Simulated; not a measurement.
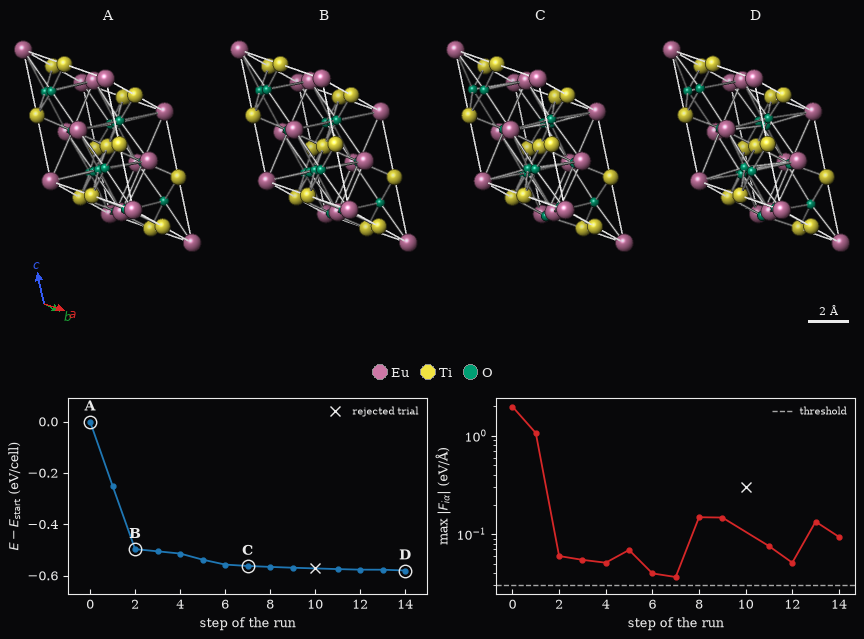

Frames of a relaxation of a defect cell of composition EuTiO3 (cell charge +1), marked on the history of the run. A ball-and-stick model of the cell of the calculation, seen from a free direction.

The atoms of the start lie slightly off their symmetric places, so part of the fall in energy undoes that.

Computed with DFT PBE+U, scalar-relativistic, plane waves, PAW. Set-up: plane-wave cutoff 420 eV; k-point mesh 3 × 3 × 3; occupations gaussian; smearing width 0.02 eV; U Eu 6.0, Ti 4.0 eV; collinear spin; atoms relaxed in a fixed cell; force threshold 0.03 eV/Å; at most 40 steps.

Question: What happens along the run?

Answer: The run was cut off at its time limit before the relaxation converged, so the last structure is only a point on the way. Over 13 accepted moves (14 points after the start) the energy falls by 0.580 eV per cell of the calculation. The largest force component goes from 2 to 0.094 eV/Å. The line search rejected the trial step at point 10 of the run. The largest moves, 0.31 Å, are those of O atoms. Largest moves by element: O 0.31 Å, Eu 0.07 Å, Ti 0.03 Å. The cell stays as it was. Some distances before and after: Eu–O 2.688 → 3.012 Å, Eu–O 2.748 → 3.062 Å, Eu–O 2.839 → 2.534 Å, Eu–O 2.885 → 2.616 Å. Bond angles that change, for instance: Ti–O–Ti 177.3° → 163.9°, Ti–O–Ti 174.0° → 163.8°, Eu–O–Ti 93.1° → 82.9°. From step 0 to 2: an O atom moves most (0.17 Å), energy −0.497 eV per cell of the calculation. From step 2 to 7: O atoms move most (0.17 Å), energy −65.6 meV per cell of the calculation. From step 7 to 14: O atoms move most (0.15 Å), energy −17.6 meV per cell of the calculation.

```
step  E − E(0), meV/atom  largest force component, eV/Å      note
   0                0.00                         1.9864          
   1              -12.52                         1.0711          
   2              -24.85                         0.0598          
   3              -25.27                         0.0546          
   4              -25.71                         0.0511          
   5              -26.89                         0.0689          
   6              -27.85                         0.0398          
   7              -28.13                         0.0365          
   8              -28.31                         0.1485          
   9              -28.47                         0.1474          
  10              -28.44                         0.3028  rejected
  11              -28.74                         0.0755          
  12              -28.85                         0.0511          
  13              -28.85                         0.1339          
  14              -29.01                         0.0937
```

Limits of the set-up: the periodic images lie only 6.8 Å apart, so the values are limited by the cell's size; the cell is charged, on a uniform background, and energies carry no finite-size correction.

Timing: the PBE+U relaxation behind this (20 atoms in its input) was stopped at its time limit after 18 min of wall time on 8 threads of Arm Neoverse V2, with a peak memory of 3.7 GiB. Launch command: `dft run input.yaml --threads 8 --pin off --max-ram 14336MiB --backend cpu --events-out ev --progress --plain --runs-dir out`. The host was shared with other jobs. The program was a development build.
